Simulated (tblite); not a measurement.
# Geometry relaxation, with input and output: C3H7NS2Si (part 1 of 2)

- system: C3H7NS2Si
- method: GFN2-xTB geometry optimisation, gas phase (tblite 0.8.0)

It belongs to a series of runs on one base structure; here: H on Si replaced by N=CH2.

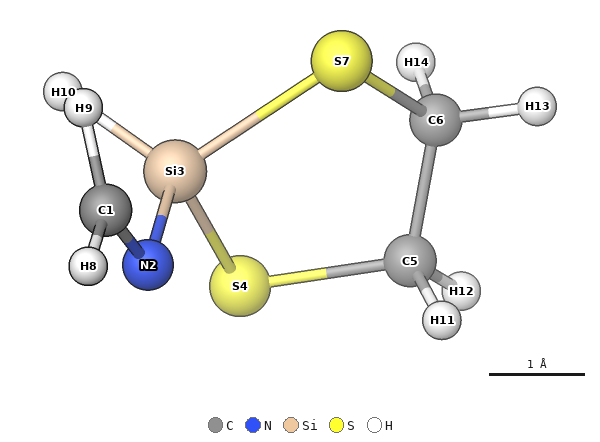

The starting structure (ball-and-stick view, seen at a tilt; atoms are numbered from 1 in the order of the input). Bond lengths as drawn: C–C 1.53 Å, C–H 1.09 to 1.11 Å, C–N 1.28 Å, C–S 1.82 to 1.83 Å, H–Si 1.49 Å, N–Si 1.72 Å and S–Si 2.12 to 2.13 Å.

### The input
```
{"job": {"kind": "relax", "xc": "GFN2-xTB", "basis": "xTB"}, "charge": 0, "multiplicity": 1}
C     -2.693500    -0.874200     1.263600
N     -1.656900    -1.235700     0.609400
Si    -0.961800    -0.088700    -0.466700
S      0.702500    -0.959700    -1.451700
C      1.979100    -0.324600    -0.301700
C      1.710200     1.146700     0.019900
S      0.034500     1.398400     0.692800
H     -3.163400    -1.572100     1.976300
H     -3.190600     0.112000     1.178000
H     -1.977800     0.490000    -1.387100
H      1.992600    -0.934600     0.600000
H      2.954400    -0.431400    -0.787900
H      2.435400     1.502400     0.772400
H      1.834600     1.771200    -0.873800
```

The first line tells a small driver script what to run in tblite; the rest is the geometry in Å.

Machine: 1 CPU thread, shared host.

Launch command:
```bash
OMP_NUM_THREADS=1 python <driver script> task.json out
```

### Log
```
step      E/eV     max force
  0    -575.73127    2.210
  1    -575.78396    1.833
  2    -575.81496    0.366
  3    -575.82554    0.293
  4    -575.84111    0.450
  5    -575.85224    0.453
  6    -575.86314    0.354
  7    -575.87224    0.301
  8    -575.88358    0.354
  9    -575.89497    0.388
 10    -575.90510    0.315
 11    -575.91233    0.220
 12    -575.91817    0.243
 13    -575.92485    0.290
 14    -575.93129    0.252
 15    -575.93570    0.130
 16    -575.93882    0.161
 17    -575.94193    0.190
 18    -575.94603    0.186
 19    -575.95137    0.160
 20    -575.95725    0.168
 21    -575.96272    0.169
 22    -575.96680    0.159
 23    -575.96983    0.131
 24    -575.97259    0.146
 25    -575.97505    0.130
 26    -575.97731    0.158
 27    -575.97965    0.176
 28    -575.98212    0.174
 29    -575.98477    0.182
 30    -575.98794    0.216
 31    -575.99168    0.209
 32    -575.99731    0.187
 33    -576.00034    0.164
 34    -576.00472    0.191
 35    -576.00833    0.253
 36    -576.01315    0.298
 37    -576.01800    0.291
 38    -576.02267    0.238
 39    -576.02819    0.201
 40    -576.03180    0.163
 41    -576.03450    0.110
 42    -576.03674    0.162
 43    -576.03823    0.132
 44    -576.03988    0.125
 45    -576.04180    0.125
 46    -576.04308    0.114
 47    -576.04424    0.104
 48    -576.04513    0.068
 49    -576.04581    0.060
 50    -576.04618    0.040
 51    -576.04640    0.038
 52    -576.04664    0.045
 53    -576.04696    0.060
 54    -576.04738    0.057
 55    -576.04774    0.040
 56    -576.04799    0.041
 57    -576.04831    0.041
 58    -576.04870    0.042
 59    -576.04899    0.037
 60    -576.04911    0.025
 61    -576.04917    0.021
 62    -576.04923    0.015
 63    -576.04928    0.015
 64    -576.04931    0.010
 65    -576.04933    0.009
```

### Trajectory as extended XYZ (Å, eV, eV/Å), 34 of the 66 frames kept, from step=0 to step=65
```
14
Properties=species:S:1:pos:R:3:forces:R:3 step=0 energy=-575.73127
C    -2.6935   -0.8742    1.2636    0.5160  -0.6980  -0.1650
N    -1.6569   -1.2357    0.6094   -1.7860   0.6810   1.1100
Si   -0.9618   -0.0887   -0.4667   -0.1130   0.2470  -0.7160
S     0.7025   -0.9597   -1.4517    0.3520  -0.2040  -0.2050
C     1.9791   -0.3246   -0.3017   -0.0180   0.4850   0.0050
C     1.7102    1.1467    0.0199    0.5500  -0.1680  -0.0580
S     0.0345    1.3984    0.6928    0.2440   0.3210   0.2240
H    -3.1634   -1.5721    1.9763    0.3710   0.2800  -0.3530
H    -3.1906    0.1120    1.1780    0.2570  -0.5150  -0.0280
H    -1.9778    0.4900   -1.3871    0.6300  -0.1460   0.2790
H     1.9926   -0.9346    0.6000   -0.1990  -0.0120   0.0330
H     2.9544   -0.4314   -0.7879   -0.2340   0.0390  -0.0810
H     2.4354    1.5024    0.7724   -0.3880  -0.1420  -0.1550
H     1.8346    1.7712   -0.8738   -0.1830  -0.1680   0.1110
14
Properties=species:S:1:pos:R:3:forces:R:3 step=2 energy=-575.81496
C    -2.7012   -0.8838    1.2718   -0.1390   0.1730  -0.0260
N    -1.6832   -1.2207    0.6234   -0.0800   0.3390  -0.1130
Si   -0.9642   -0.0847   -0.4824    0.1550  -0.1230   0.0930
S     0.7124   -0.9654   -1.4573    0.1700  -0.0730  -0.0730
C     1.9788   -0.3132   -0.3008    0.0030  -0.0570   0.0440
C     1.7234    1.1426    0.0176   -0.0560   0.0060  -0.0650
S     0.0417    1.4067    0.6984    0.1580   0.0640   0.0030
H    -3.1536   -1.5660    1.9679   -0.0300  -0.2630   0.2270
H    -3.1837    0.0963    1.1777   -0.0680  -0.1680   0.0520
H    -1.9601    0.4865   -1.3803    0.2950   0.0400  -0.0400
H     1.9864   -0.9341    0.6000   -0.1740   0.0930  -0.0740
H     2.9478   -0.4301   -0.7906   -0.1060   0.0320  -0.0890
H     2.4256    1.4989    0.7693   -0.0330  -0.0090   0.0970
H     1.8294    1.7665   -0.8711   -0.0950  -0.0530  -0.0350
14
Properties=species:S:1:pos:R:3:forces:R:3 step=4 energy=-575.84111
C    -2.7163   -0.8812    1.2782    0.2070  -0.2220  -0.0670
N    -1.6947   -1.1953    0.6197   -0.1420   0.0070   0.1330
Si   -0.9521   -0.0899   -0.4822    0.2600   0.0740   0.0580
S     0.7265   -0.9722   -1.4637   -0.0160  -0.0170  -0.0010
C     1.9782   -0.3121   -0.2998   -0.0490  -0.0300  -0.1110
C     1.7247    1.1415    0.0143   -0.0510   0.0410   0.0520
S     0.0537    1.4130    0.7000   -0.0360  -0.0610  -0.0350
H    -3.1503   -1.5796    1.9780    0.0270  -0.1280   0.0910
H    -3.1896    0.0842    1.1813   -0.3750   0.2330   0.0890
H    -1.9332    0.4886   -1.3817    0.2150   0.0970  -0.1430
H     1.9723   -0.9286    0.5967   -0.0960  -0.0110   0.0630
H     2.9391   -0.4277   -0.7976    0.0460  -0.0010  -0.0470
H     2.4198    1.4969    0.7740    0.0270   0.0010   0.0180
H     1.8214    1.7619   -0.8738   -0.0160   0.0170  -0.1010
14
Properties=species:S:1:pos:R:3:forces:R:3 step=6 energy=-575.86314
C    -2.7299   -0.8856    1.2861    0.0440  -0.0190   0.0090
N    -1.7079   -1.1698    0.6194    0.0540  -0.1810   0.1300
Si   -0.9255   -0.0911   -0.4782   -0.0660   0.0860   0.0240
S     0.7403   -0.9811   -1.4713   -0.1430   0.0040   0.0130
C     1.9750   -0.3124   -0.3045    0.0010   0.0160  -0.0460
C     1.7239    1.1429    0.0124    0.0290   0.0180  -0.0160
S     0.0638    1.4165    0.7007   -0.1470  -0.0610   0.0380
H    -3.1438   -1.6016    1.9933    0.1070   0.0650  -0.1100
H    -3.2195    0.0807    1.1923   -0.3190  -0.0030   0.1540
H    -1.8877    0.4972   -1.3924    0.2050   0.0950  -0.1550
H     1.9508   -0.9231    0.5963    0.0160  -0.0290   0.0290
H     2.9328   -0.4253   -0.8078    0.1070  -0.0310   0.0550
H     2.4152    1.4946    0.7795    0.0590   0.0040  -0.0970
H     1.8118    1.7576   -0.8823    0.0530   0.0350  -0.0270
14
Properties=species:S:1:pos:R:3:forces:R:3 step=8 energy=-575.88358
C    -2.7399   -0.8877    1.2929   -0.1520   0.1680   0.0730
N    -1.7149   -1.1569    0.6272    0.1280   0.0040  -0.0020
Si   -0.9076   -0.0884   -0.4707   -0.3440  -0.0810   0.0170
S     0.7424   -0.9888   -1.4771   -0.1190   0.0370   0.0580
C     1.9727   -0.3127   -0.3112    0.0430   0.0150   0.0600
C     1.7238    1.1454    0.0083    0.0060  -0.0370  -0.0770
S     0.0636    1.4155    0.7044    0.0050   0.0140   0.0900
H    -3.1305   -1.6188    2.0009    0.0810   0.1160  -0.1290
H    -3.2710    0.0739    1.2148   -0.0280  -0.3330   0.0920
H    -1.8290    0.5132   -1.4154    0.1300   0.0870  -0.1430
H     1.9322   -0.9191    0.5965    0.1010   0.0130  -0.0830
H     2.9345   -0.4255   -0.8125    0.0350  -0.0460   0.1380
H     2.4161    1.4932    0.7772    0.0540   0.0120  -0.1520
H     1.8069    1.7564   -0.8919    0.0580   0.0310   0.0620
14
Properties=species:S:1:pos:R:3:forces:R:3 step=10 energy=-575.90510
C    -2.7512   -0.8853    1.3012   -0.1000   0.0470   0.0530
N    -1.7192   -1.1446    0.6410   -0.0160   0.2050  -0.0540
Si   -0.9105   -0.0883   -0.4622   -0.1970  -0.0290  -0.0420
S     0.7341   -0.9931   -1.4771   -0.0200   0.0520   0.1140
C     1.9722   -0.3123   -0.3164   -0.0050  -0.0150   0.0520
C     1.7232    1.1460    0.0005   -0.0400  -0.0310  -0.0360
S     0.0625    1.4133    0.7137    0.1580  -0.0020   0.0310
H    -3.1116   -1.6290    2.0006   -0.0460  -0.0490   0.0890
H    -3.3306    0.0492    1.2441    0.1440  -0.2700  -0.0730
H    -1.7603    0.5375   -1.4520   -0.0140   0.0860  -0.1260
H     1.9214   -0.9154    0.5926    0.1250   0.0080  -0.0670
H     2.9405   -0.4295   -0.8069   -0.0410  -0.0440   0.1170
H     2.4221    1.4929    0.7630    0.0450   0.0230  -0.1150
H     1.8067    1.7583   -0.8986    0.0050   0.0200   0.0570
14
Properties=species:S:1:pos:R:3:forces:R:3 step=12 energy=-575.91817
C    -2.7624   -0.8862    1.3105    0.0840  -0.2070   0.0190
N    -1.7258   -1.1247    0.6487   -0.1050   0.1210  -0.0030
Si   -0.9222   -0.0863   -0.4614    0.0560   0.1900  -0.0860
S     0.7275   -0.9932   -1.4701   -0.0040   0.0010   0.0760
C     1.9709   -0.3121   -0.3175   -0.0280  -0.0210   0.0030
C     1.7218    1.1447   -0.0059    0.0140   0.0130   0.0200
S     0.0707    1.4110    0.7212    0.0580  -0.0640  -0.0170
H    -3.1018   -1.6386    2.0061   -0.0690  -0.1350   0.1900
H    -3.3621    0.0201    1.2576   -0.0200   0.0560  -0.1310
H    -1.7168    0.5586   -1.4835   -0.0860   0.0780  -0.0910
H     1.9221   -0.9136    0.5878    0.0850  -0.0390   0.0680
H     2.9421   -0.4350   -0.7965   -0.0140  -0.0330   0.0190
H     2.4286    1.4940    0.7465    0.0620   0.0270  -0.0400
H     1.8066    1.7609   -0.9001   -0.0340   0.0130  -0.0270
14
Properties=species:S:1:pos:R:3:forces:R:3 step=14 energy=-575.93129
C    -2.7754   -0.8993    1.3254    0.0740  -0.1420  -0.0350
N    -1.7372   -1.0918    0.6527   -0.0360  -0.0400   0.0040
Si   -0.9318   -0.0697   -0.4673    0.0880   0.2310  -0.0510
S     0.7212   -0.9944   -1.4574   -0.0270  -0.0710  -0.0040
C     1.9681   -0.3135   -0.3169    0.0290  -0.0250   0.0230
C     1.7226    1.1441   -0.0124    0.0960   0.0260   0.0270
S     0.0851    1.4047    0.7292   -0.0850  -0.0260   0.0240
H    -3.0954   -1.6603    2.0275    0.0460  -0.0490   0.0800
H    -3.3970   -0.0118    1.2620   -0.1430   0.0970  -0.0700
H    -1.6747    0.5879   -1.5243   -0.1060   0.0510  -0.0040
H     1.9289   -0.9139    0.5877    0.0190  -0.0350   0.1550
H     2.9417   -0.4435   -0.7847    0.0260  -0.0200  -0.0940
H     2.4405    1.4973    0.7258    0.0740   0.0280   0.0330
H     1.8026    1.7638   -0.9039   -0.0550  -0.0240  -0.0880
14
Properties=species:S:1:pos:R:3:forces:R:3 step=16 energy=-575.93882
C    -2.7791   -0.9108    1.3301   -0.0530   0.0680  -0.0610
N    -1.7411   -1.0781    0.6509    0.0540  -0.0250  -0.0560
Si   -0.9364   -0.0494   -0.4734   -0.0250   0.0170   0.0260
S     0.7158   -0.9976   -1.4488   -0.0140  -0.0450   0.0230
C     1.9692   -0.3167   -0.3131    0.0530  -0.0240   0.0510
C     1.7277    1.1447   -0.0141    0.0470  -0.0100   0.0080
S     0.0891    1.4004    0.7345   -0.0040   0.0590   0.0560
H    -3.0916   -1.6722    2.0429    0.1360   0.0590  -0.0620
H    -3.4142   -0.0249    1.2564   -0.0850  -0.0930   0.0010
H    -1.6695    0.6045   -1.5428   -0.0810   0.0370   0.0500
H     1.9373   -0.9161    0.5961   -0.0100   0.0300   0.0750
H     2.9424   -0.4495   -0.7831   -0.0060  -0.0180  -0.0990
H     2.4518    1.5014    0.7171    0.0370   0.0230   0.0300
H     1.7980    1.7638   -0.9092   -0.0480  -0.0760  -0.0410
14
Properties=species:S:1:pos:R:3:forces:R:3 step=18 energy=-575.94603
C    -2.7812   -0.9167    1.3255   -0.0380   0.1250  -0.0670
N    -1.7410   -1.0717    0.6454    0.0230   0.0770  -0.0600
Si   -0.9415   -0.0298   -0.4771   -0.0640  -0.1310   0.0290
S     0.7096   -1.0034   -1.4388    0.0170   0.0330   0.1100
C     1.9745   -0.3216   -0.3056   -0.0020   0.0010   0.0240
C     1.7358    1.1444   -0.0134   -0.0560  -0.0440   0.0070
S     0.0911    1.4014    0.7427    0.1340   0.0690   0.0140
H    -3.0776   -1.6754    2.0495    0.1360   0.0710  -0.1060
H    -3.4330   -0.0391    1.2490   -0.0240  -0.1710  -0.0020
H    -1.6799    0.6197   -1.5503   -0.0220   0.0190   0.1060
H     1.9451   -0.9159    0.6108    0.0080   0.0740  -0.0480
H     2.9426   -0.4560   -0.7909   -0.0690  -0.0250  -0.0170
H     2.4644    1.5070    0.7134   -0.0280   0.0100  -0.0340
H     1.7904    1.7567   -0.9169   -0.0140  -0.1070   0.0440
14
Properties=species:S:1:pos:R:3:forces:R:3 step=20 energy=-575.95725
C    -2.7896   -0.9221    1.3164    0.0780   0.0340  -0.0370
N    -1.7451   -1.0475    0.6361   -0.0480   0.1400  -0.0010
Si   -0.9507   -0.0029   -0.4814    0.0510  -0.0710   0.0180
S     0.7005   -1.0128   -1.4134    0.0040   0.0710   0.1260
C     1.9817   -0.3284   -0.2935   -0.0870   0.0290  -0.0330
C     1.7462    1.1407   -0.0130   -0.1150  -0.0350   0.0070
S     0.1059    1.4073    0.7589    0.1030  -0.0310  -0.0800
H    -3.0384   -1.6806    2.0551    0.0640   0.0080  -0.0600
H    -3.4831   -0.0808    1.2414   -0.0210  -0.0840  -0.0670
H    -1.6793    0.6531   -1.5625    0.0380   0.0010   0.1640
H     1.9552   -0.9095    0.6321    0.0550   0.0450  -0.1100
H     2.9373   -0.4698   -0.8047   -0.0940  -0.0250   0.0980
H     2.4836    1.5167    0.7007   -0.0760  -0.0090  -0.0990
H     1.7750    1.7360   -0.9288    0.0480  -0.0730   0.0730
14
Properties=species:S:1:pos:R:3:forces:R:3 step=22 energy=-575.96680
C    -2.7989   -0.9256    1.3118    0.0750  -0.0390   0.0070
N    -1.7536   -1.0107    0.6297   -0.0140   0.0700   0.0600
Si   -0.9534    0.0184   -0.4837    0.1310   0.0860   0.0280
S     0.6929   -1.0190   -1.3847   -0.0490  -0.0230  -0.0180
C     1.9817   -0.3318   -0.2858   -0.0750   0.0020  -0.0250
C     1.7492    1.1353   -0.0143   -0.0430   0.0090  -0.0220
S     0.1259    1.4103    0.7699   -0.0950  -0.0600  -0.0550
H    -2.9963   -1.6890    2.0583    0.0020  -0.0310   0.0010
H    -3.5394   -0.1295    1.2348   -0.0350   0.0010  -0.1040
H    -1.6594    0.6878   -1.5698    0.0310   0.0190   0.1410
H     1.9645   -0.9008    0.6433    0.0580  -0.0430  -0.0150
H     2.9266   -0.4841   -0.8095   -0.0150  -0.0060   0.0940
H     2.4958    1.5243    0.6805   -0.0390  -0.0110  -0.0600
H     1.7637    1.7140   -0.9370    0.0670   0.0260  -0.0310
14
Properties=species:S:1:pos:R:3:forces:R:3 step=24 energy=-575.97259
C    -2.8033   -0.9291    1.3108   -0.0260  -0.0130   0.0040
N    -1.7581   -0.9798    0.6286    0.0770   0.0080   0.0740
Si   -0.9483    0.0369   -0.4830    0.0250   0.0340   0.0510
S     0.6846   -1.0249   -1.3671   -0.0390  -0.0930  -0.1050
C     1.9767   -0.3343   -0.2820    0.0000  -0.0410   0.0130
C     1.7476    1.1322   -0.0178    0.0100   0.0240  -0.0560
S     0.1339    1.4089    0.7742   -0.1010   0.0500   0.0420
H    -2.9689   -1.6970    2.0611   -0.0190  -0.0070   0.0070
H    -3.5777   -0.1647    1.2229    0.0010  -0.0280  -0.0820
H    -1.6430    0.7131   -1.5661   -0.0040   0.0610   0.0610
H     1.9751   -0.8980    0.6488   -0.0010  -0.0660   0.0460
H     2.9184   -0.4941   -0.8052    0.0450   0.0130   0.0230
H     2.5013    1.5285    0.6623   -0.0040  -0.0070   0.0100
H     1.7610    1.7017   -0.9443    0.0340   0.0630  -0.0870
14
Properties=species:S:1:pos:R:3:forces:R:3 step=26 energy=-575.97731
C    -2.8045   -0.9321    1.3078   -0.0520   0.0020  -0.0150
N    -1.7544   -0.9598    0.6331    0.0990  -0.0340   0.0920
Si   -0.9423    0.0511   -0.4789   -0.0720  -0.0760   0.0180
S     0.6759   -1.0343   -1.3608    0.0200  -0.0420  -0.0340
C     1.9723   -0.3390   -0.2784    0.0310  -0.0320   0.0090
C     1.7456    1.1314   -0.0233    0.0040  -0.0010  -0.0390
S     0.1325    1.4118    0.7782    0.0720   0.1320   0.0490
H    -2.9523   -1.7007    2.0616   -0.0390   0.0160   0.0080
H    -3.5987   -0.1888    1.2044    0.0180  -0.0570  -0.0580
H    -1.6403    0.7330   -1.5521   -0.0190   0.0870  -0.0070
H     1.9844   -0.9012    0.6552   -0.0700  -0.0200   0.0070
H     2.9150   -0.4999   -0.7996    0.0360   0.0190  -0.0200
H     2.5034    1.5309    0.6505   -0.0120  -0.0150   0.0230
H     1.7628    1.6969   -0.9544   -0.0150   0.0210  -0.0340
14
Properties=species:S:1:pos:R:3:forces:R:3 step=28 energy=-575.98212
C    -2.8054   -0.9353    1.3030    0.0200  -0.0330  -0.0070
N    -1.7431   -0.9492    0.6470    0.0700  -0.0490   0.0750
Si   -0.9398    0.0571   -0.4733   -0.0370  -0.0500   0.0080
S     0.6700   -1.0453   -1.3605    0.0420   0.0690   0.0900
C     1.9698   -0.3448   -0.2758    0.0090   0.0260  -0.0270
C     1.7437    1.1310   -0.0306    0.0040  -0.0270   0.0170
S     0.1335    1.4242    0.7828    0.1480   0.0510  -0.0750
H    -2.9447   -1.7003    2.0608   -0.0720   0.0100   0.0380
H    -3.6096   -0.2086    1.1808   -0.0220  -0.0330  -0.0640
H    -1.6441    0.7533   -1.5342   -0.0010   0.0620  -0.0170
H     1.9866   -0.9069    0.6605   -0.1030   0.0430  -0.0580
H     2.9154   -0.5021   -0.7953   -0.0090   0.0030  -0.0220
H     2.5019    1.5307    0.6437   -0.0060  -0.0210  -0.0050
H     1.7653    1.6959   -0.9654   -0.0440  -0.0510   0.0480
14
Properties=species:S:1:pos:R:3:forces:R:3 step=30 energy=-575.98794
C    -2.8056   -0.9426    1.2963    0.0870  -0.0700   0.0290
N    -1.7226   -0.9391    0.6747    0.0620  -0.0220  -0.0170
Si   -0.9401    0.0620   -0.4653    0.0590   0.0820   0.0710
S     0.6651   -1.0553   -1.3541   -0.0190   0.1380   0.1140
C     1.9673   -0.3507   -0.2742   -0.0160   0.0740  -0.0450
C     1.7424    1.1285   -0.0400    0.0510  -0.0170   0.0550
S     0.1460    1.4461    0.7828   -0.0020  -0.1140  -0.1830
H    -2.9417   -1.6975    2.0621   -0.1010  -0.0200   0.0880
H    -3.6222   -0.2408    1.1411   -0.0770   0.0080  -0.0880
H    -1.6502    0.7863   -1.5094    0.0430  -0.0180   0.0180
H     1.9807   -0.9120    0.6630   -0.0900   0.0820  -0.0620
H     2.9156   -0.5046   -0.7908   -0.0360  -0.0270  -0.0230
H     2.4991    1.5283    0.6341    0.0720  -0.0060  -0.0150
H     1.7653    1.6910   -0.9769   -0.0340  -0.0880   0.0580
14
Properties=species:S:1:pos:R:3:forces:R:3 step=32 energy=-575.99731
C    -2.8040   -0.9571    1.2911    0.0080   0.0000  -0.0040
N    -1.7016   -0.9184    0.7029   -0.0620   0.0060   0.0050
Si   -0.9414    0.0826   -0.4544    0.0290   0.0770   0.0880
S     0.6546   -1.0564   -1.3292   -0.1130   0.0600  -0.0750
C     1.9647   -0.3531   -0.2721    0.0090   0.0190   0.0030
C     1.7476    1.1234   -0.0470    0.0950   0.0470   0.0100
S     0.1666    1.4621    0.7735   -0.1800  -0.0510  -0.0020
H    -2.9375   -1.6985    2.0741   -0.0570   0.0400   0.0150
H    -3.6512   -0.2954    1.0881    0.0740  -0.1030  -0.0520
H    -1.6489    0.8320   -1.4885    0.0740  -0.0980   0.0530
H     1.9721   -0.9092    0.6651   -0.0390   0.0480   0.0380
H     2.9108   -0.5146   -0.7883   -0.0130  -0.0490  -0.0470
H     2.5087    1.5281    0.6155    0.1440   0.0220   0.0200
H     1.7587    1.6740   -0.9873    0.0300  -0.0200  -0.0500
```
